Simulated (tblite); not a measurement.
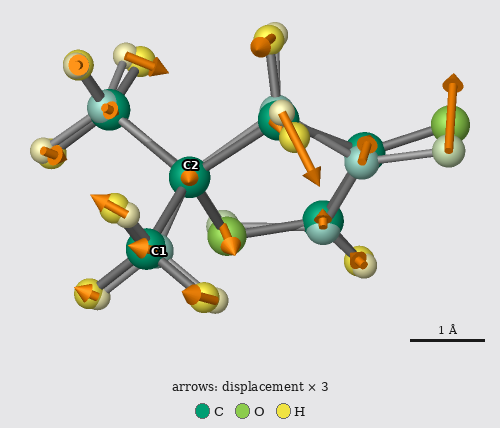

A relaxation of C6H9O2 (multiplicity 2). The starting structure is drawn faded, the final one solid; orange arrows show the displacements, 3 times their true length. The two geometries are superimposed by the best rigid fit.

The picture is a ball-and-stick view, seen at a tilt.

Method: GFN2-xTB geometry optimisation, gas phase in tblite. 

Q: Describe the change and its energy.

A: The largest move after the best rigid fit is that of an O atom, 0.49 Å. Largest moves by element: O 0.49 Å, H 0.38 Å, C 0.22 Å. Some distances before and after: C–C 1.473 → 1.532 Å, C–C 1.463 → 1.415 Å, C–O 1.361 → 1.327 Å, C–C 1.549 → 1.533 Å. Bond angles that change, for instance: C–O–C 105.6° → 110.2°, O–C–C 124.6° → 128.7°, H–C–H 105.3° → 108.6°. The energy falls by 0.230 eV in 68 geometry steps.

Time and hardware: the GFN2-xTB geometry optimisation behind this (17 atoms in its input) took 0.31 s (wall time) on one thread of Arm Neoverse V2, with a peak memory of 0.17 GiB. The host was shared with other jobs.
